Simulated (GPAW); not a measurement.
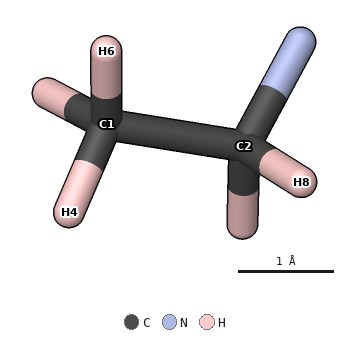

**Figure 1.** The structure as given in the input (stick view, seen at a tilt; atoms are numbered from 1 in the order of the input). Bond lengths as drawn: C–C 1.55 Å, C–H 1.09 to 1.11 Å and C–N 1.35 Å.

**C₂H₅N: property calculation**

System: C₂H₅N, multiplicity 3.
Method: PBE/real-space grid, UKS, scalar-relativistic datasets (GPAW 26.7.0).

The geometry comes from this level: GFN2-xTB.

## Input file (run.py)
```python
import numpy as np
from ase.io import read
from ase.units import Debye
from gpaw import GPAW

molecule = read("c2h5n.xyz")
molecule.center(vacuum=4.5)
molecule.set_initial_magnetic_moments([0.666667, 0.666667, 0.666667, 0.0, 0.0, 0.0, 0.0, 0.0])

calc = GPAW(mode="fd",
            h=0.2,
            xc="PBE",
            occupations={"name": "fermi-dirac", "width": 0.02, "fixmagmom": True},
            maxiter=100,
            symmetry="off",
            txt="-")
molecule.calc = calc

energy = molecule.get_potential_energy()
print(f"Energy                  {energy:.5f} eV")
forces = molecule.get_forces()
print("Forces (eV/Ang)")
for symbol, f in zip(molecule.symbols, forces):
    print(f'{symbol:2} {f[0]:9.4f} {f[1]:9.4f} {f[2]:9.4f}')
dipole = molecule.get_dipole_moment() / Debye
print(f"Dipole: {np.linalg.norm(dipole):.3f} D")
```

## File c2h5n.xyz
```
8

C     -0.439950     0.588940    -0.300370
C      0.398270    -0.575080     0.287330
N      1.708190    -0.294140     0.439970
H     -1.478720     0.282110    -0.385220
H     -0.055790     0.854060    -1.281370
H     -0.366560     1.454920     0.351490
H      0.277100    -1.454920    -0.377620
H     -0.042530    -0.855890     1.265800
```

Run as:
```bash
python run.py
```

## What the program printed
```
__  _  _
 | _ |_)|_||  |
 |__||  | ||/\| - 26.7.0

units:  Angstrom and eV
cores:  1
OpenMP: False

Versions:
  Python: 3.12.14
  ASE:    3.29.0
  Numpy:  2.5.5
  Scipy:  1.18.1
  Libxc:  7.0.0

        _gpaw.cpython-312-x86_64-linux-gnu.so

Input parameters:
  mode=FD(),
  h=0.2,
  maxiter=100,
  occupations=Occupations(name='fermi-dirac', width=0.02, fixmagmom=True),
  symmetry=Symmetry(point_group=False, time_reversal=False),
  xc=XC(name='PBE')

Diagonalizing LCAO Hamiltonian
Converting LCAO to fd mode
        .-----------------------------.
       /|                             |
      / |                             |
     /  |                             |
    /   |                             |
   /    |                             |
  /     |                             |
 *      |                             |
 |      |                             |
 |      |          H                  |
 |      |           C  N              |
 |      |       H C                   |
 |      |          HH                 |
 |      |                             |
 |      .-----------------------------.
 |     /                             /
 |    /                             /
 |   /                             /
 |  /                             /
 | /                             /
 |/                             /
 *-----------------------------*

Atoms  # Å, Bohr magnetons
|   | symbol |        x |        y |        z |    initial magnetic moments |
|---|--------|----------|----------|----------|-----------------------------|
| 0 |      C | 5.538770 | 6.543860 | 5.481000 | ( 0.0000,  0.0000,  0.6667) |
| 1 |      C | 6.376990 | 5.379840 | 6.068700 | ( 0.0000,  0.0000,  0.6667) |
| 2 |      N | 7.686910 | 5.660780 | 6.221340 | ( 0.0000,  0.0000,  0.6667) |
| 3 |      H | 4.500000 | 6.237030 | 5.396150 | ( 0.0000,  0.0000,  0.0000) |
| 4 |      H | 5.922930 | 6.808980 | 4.500000 | ( 0.0000,  0.0000,  0.0000) |
| 5 |      H | 5.612160 | 7.409840 | 6.132860 | ( 0.0000,  0.0000,  0.0000) |
| 6 |      H | 6.255820 | 4.500000 | 5.403750 | ( 0.0000,  0.0000,  0.0000) |
| 7 |      H | 5.936190 | 5.099030 | 7.047170 | ( 0.0000,  0.0000,  0.0000) |

Unit cell  # Å
| periodic |         x |         y |         z |   lengths |    angles |
|----------|-----------|-----------|-----------|-----------|-----------|
|       no | 12.186910 |  0.000000 |  0.000000 | 12.186910 | 90.000000 |
|       no |  0.000000 | 11.909840 |  0.000000 | 11.909840 | 90.000000 |
|       no |  0.000000 |  0.000000 | 11.547170 | 11.547170 | 90.000000 |

Number of symmetries: 1
Symmetry operations  # r_c * U_cc + t_c -> r_c
|   | kind |            matrix            |
|---|------|------------------------------|
| 0 |  E   |  1, 0, 0,  0, 1, 0,  0, 0, 1 |

BZ-sampling:
  Number of BZ points: 1
  Number of IBZ points: 1

  Monkhorst-Pack size: [1, 1, 1]
  Monkhorst-Pack shift: [0, 0, 0]

K-points  # in reciprocal-cell coordinates
|   |                                coordinates |     weight |
|---|--------------------------------------------|------------|
| 0 | (  0.00000000,   0.00000000,   0.00000000) | 1.00000000 |

Uniform wave function grid shape: (np.int64(59), np.int64(59), np.int64(55))
Spin-components: 2 (collinear spins)
Bands:           17
Projectors:      30
Spin-degeneracy: 1
Datatype:        float64

  Storage: CPU
  Wave functions: 52_075_760 bytes (52_075_760 per core)

Parallelization:
  kpt:    1
  domain: 1
  band:   1

Density:
  Valence electrons: 18.0
  Components: 2
  Grid points: [60 60 56]
  Charge: 0.0  # |e|

Potential:
  Grid points: [60 60 56]

species:
  C:
    name:    Carbon
    Z:       6.0
    valence: 4
    core:    2
    charge:  0.0  # [|e|]
    file:    C.PBE.gz
    compensation charges:
      type: gauss
      rc: 0.20  # [Å]
      lmax: 2
    cutoffs:
      filter: 1.14  # [Å]
      core: 1.14  # [Å]
    projectors
    | kind |    occ | energy [eV] | rcut [Å] |
    |------|--------|-------------|----------|
    |   2s |  2.000 |     -13.751 |    0.635 |
    |   2p |  2.000 |      -5.284 |    0.635 |
    |    s |        |      13.461 |    0.635 |
    |    p |        |      21.927 |    0.635 |
    |    d |        |       0.000 |    0.635 |

    Using partial waves for C as LCAO basis

  N:
    name:    Nitrogen
    Z:       7.0
    valence: 5
    core:    2
    charge:  0.0  # [|e|]
    file:    N.PBE.gz
    compensation charges:
      type: gauss
      rc: 0.18  # [Å]
      lmax: 2
    cutoffs:
      filter: 1.11  # [Å]
      core: 0.96  # [Å]
    projectors
    | kind |    occ | energy [eV] | rcut [Å] |
    |------|--------|-------------|----------|
    |   2s |  2.000 |     -18.583 |    0.603 |
    |   2p |  3.000 |      -7.089 |    0.529 |
    |    s |        |       8.629 |    0.603 |
    |    p |        |      20.123 |    0.529 |
    |    d |        |       0.000 |    0.577 |

    Using partial waves for N as LCAO basis

  H:
    name:    Hydrogen
    Z:       1.0
    valence: 1
    core:    0
    charge:  0.0  # [|e|]
    file:    H.PBE.gz
    compensation charges:
      type: gauss
      rc: 0.15  # [Å]
      lmax: 2
    cutoffs:
      filter: 0.85  # [Å]
      core: 0.53  # [Å]
    projectors
    | kind |    occ | energy [eV] | rcut [Å] |
    |------|--------|-------------|----------|
    |   1s |  1.000 |      -6.494 |    0.476 |
    |    s |        |      20.717 |    0.476 |
    |    p |        |       0.000 |    0.476 |

    Using partial waves for H as LCAO basis

Reference energy: -3599.428546  # eV

eigensolver:
  PPCG
  Converge bands: occupied
  niter=2

density mixing:
  MSR1-Mixer
  Pratt-step length: 0.05
  Maximum mixing coefficient: 0.75
  Old densities: 10
  SVD Regularization: 0.005
  Good broyden scale: 1.0
  Trust region scale: 1.0
  Backstep threshold: 4.0
  History deletion threshold: 6.0
  Fourier metric: weight=20.0, sigma=0.015

occupation numbers:
  Fixed magnetic moment: 2.000
  Fermi-Dirac:
    width: 0.0200  # eV

FastPoissonSolver using
    Stencil: 6*3+1=19 point O(h^6) finite-difference Laplacian
    FFT axes: []
    FST axes: [np.int64(2), np.int64(0), np.int64(1)]

xc functional:
  name: PBE with 2 nearest neighbor stencil
interpolation: tri-quintic # 5. degree polynomial

Initialization done in: 1.796 s

convergence criteria:
- Maximum [total energy] change in last 3 cyles: 0.0005 eV / valence electron
- Maximum integral of absolute [dens]ity change: 0.0001 electrons / valence electron
- Maximum integral of absolute [eigenst]ate change: 4e-08 eV^2 / valence electron
maximum number of iterations: 100

SCF iterations
|iter     |     time |      energy | eigst |  dens |  magmom |
|---------|----------|-------------|-------|-------|---------|
|iter:   1| 00:00:03 |  -44.460689 | +1.22 |       |  +1.9976|
|iter:   2| 00:00:05 |  -43.967655 | -0.05 | -0.45 |  +1.9977|
|iter:   3| 00:00:07 |  -41.478163 | +0.27 | -0.48 |  +1.9994|
|iter:   4| 00:00:08 |  -41.550555 | -0.50 | -1.11 |  +1.9998|
|iter:   5| 00:00:10 |  -41.577934 | -1.22 | -1.45 |  +2.0000|
|iter:   6| 00:00:12 |  -41.581248 | -1.73 | -1.95 |  +2.0000|
|iter:   7| 00:00:14 |  -41.582386c| -2.40 | -2.24 |  +2.0000|
|iter:   8| 00:00:16 |  -41.582580c| -2.94 | -2.76 |  +2.0000|
|iter:   9| 00:00:18 |  -41.582623c| -3.54 | -3.07 |  +2.0000|
|iter:  10| 00:00:20 |  -41.582632c| -4.13 | -3.59 |  +2.0000|
|iter:  11| 00:00:21 |  -41.582634c| -4.72 | -3.99 |  +2.0000|
|iter:  12| 00:00:23 |  -41.582635c| -5.23 | -4.29c|  +2.0000|
|iter:  13| 00:00:25 |  -41.582635c| -5.94 | -4.81c|  +2.0000|
|iter:  14| 00:00:27 |  -41.582635c| -6.34 | -5.04c|  +2.0000|
|iter:  15| 00:00:29 |  -41.582635c| -7.05 | -5.42c|  +2.0000|
|iter:  16| 00:00:30 |  -41.582635c| -7.45c| -5.60c|  +2.0000|

Converged in 16 steps
SCF loop duration: 28.845 s (1.803 s/step)
Energy contributions relative to reference atoms: (reference = -3599.428546)

Energy contributions:
  Kinetic:          45.317791
  Coulomb:         -48.875331
  Zero:              0.781500
  External:          0.000000
  Xc:              -38.806594
  Entropy:          -0.000000
  Spinorbit:         0.000000
  ----------------------------
  Free energy:     -41.582635
  Extrapolated:    -41.582635

dipole moment: (-0.510098, -0.063312, -0.076324)  # |e|*Ang

Total magnetic moment: (0.000000, 0.000000, 2.000001)

Local magnetic moments
|        x |        y |         z |
|----------|----------|-----------|
| 0.000000 | 0.000000 |  0.044950 |  # C    0
| 0.000000 | 0.000000 | -0.020664 |  # C    1
| 0.000000 | 0.000000 |  0.625627 |  # N    2
| 0.000000 | 0.000000 |  0.002510 |  # H    3
| 0.000000 | 0.000000 | -0.000922 |  # H    4
| 0.000000 | 0.000000 | -0.000932 |  # H    5
| 0.000000 | 0.000000 |  0.041963 |  # H    6
| 0.000000 | 0.000000 |  0.042047 |  # H    7

Fermi levels: -0.763, -7.497
Eigenvalues  # (at kpt = [0.000, 0.000, 0.000])
| band index |      eig [eV] | occ [0-1] |      eig [eV] | occ [0-1] |
|------------|---------------|-----------|---------------|-----------|
|          0 |       -22.555 |     1.000 |       -21.362 |     1.000 |
|          1 |       -18.059 |     1.000 |       -17.523 |     1.000 |
|          2 |       -14.594 |     1.000 |       -13.952 |     1.000 |
|          3 |       -12.018 |     1.000 |       -11.615 |     1.000 |
|          4 |       -10.944 |     1.000 |       -10.483 |     1.000 |
|          5 |        -9.910 |     1.000 |        -9.590 |     1.000 |
|          6 |        -9.420 |     1.000 |        -9.134 |     1.000 |
|          7 |        -8.649 |     1.000 |        -7.788 |     1.000 |
|          8 |        -6.058 |     1.000 |        -3.439 |     0.000 |
|          9 |        -6.015 |     1.000 |        -3.351 |     0.000 |
|         10 |        -0.473 |     0.000 |        -0.293 |     0.000 |
|         11 |         0.208 |     0.000 |         0.345 |     0.000 |
|         12 |         0.335 |     0.000 |         0.485 |     0.000 |
|         13 |         0.579 |     0.000 |         0.765 |     0.000 |
|         14 |         1.334 |     0.000 |         1.490 |     0.000 |
|         15 |         1.368 |     0.000 |         1.529 |     0.000 |
|         16 |         1.444 |     0.000 |         1.616 |     0.000 |

Gap: 2.878 eV
Transition (v -> c):
  (s=1, k=0, n=9, [0.00, 0.00, 0.00]) -> (s=0, k=0, n=10, [0.00, 0.00, 0.00])
No difference between direct/indirect transitions
vacuum-level: 0.000  # V
Energy                  -41.58263 eV

Forces  # eV/Ang
|        x |        y |        z |
|----------|----------|----------|
|  0.31830 | -0.17104 |  0.11299 |  # C    0
| -1.59293 | -0.20611 | -0.25202 |  # C    1
|  1.93021 |  0.43849 | -0.07162 |  # N    2
| -0.32246 | -0.05901 | -0.01995 |  # H    3
|  0.06840 |  0.12491 | -0.33843 |  # H    4
| -0.04719 |  0.30198 |  0.16177 |  # H    5
| -0.06585 | -0.24636 | -0.02991 |  # H    6
| -0.07232 | -0.16722 |  0.19656 |  # H    7

Force computation time: 0.041  # s
Forces (eV/Ang)
C     0.3183   -0.1710    0.1130
C    -1.5929   -0.2061   -0.2520
N     1.9302    0.4385   -0.0716
H    -0.3225   -0.0590   -0.0199
H     0.0684    0.1249   -0.3384
H    -0.0472    0.3020    0.1618
H    -0.0658   -0.2464   -0.0299
H    -0.0723   -0.1672    0.1966
Dipole: 2.496 D
```

## Key numbers

```csv
quantity,value
outcome,converged
energy relative to the program's reference atoms,−41.5826 eV
largest force,1.981 eV/Å
dipole moment,2.50 D
hardware,"1 thread of Intel Xeon (Granite Rapids), 12 GiB of memory available, shared host"
wall time,31 s
peak memory,0.71 GiB
```
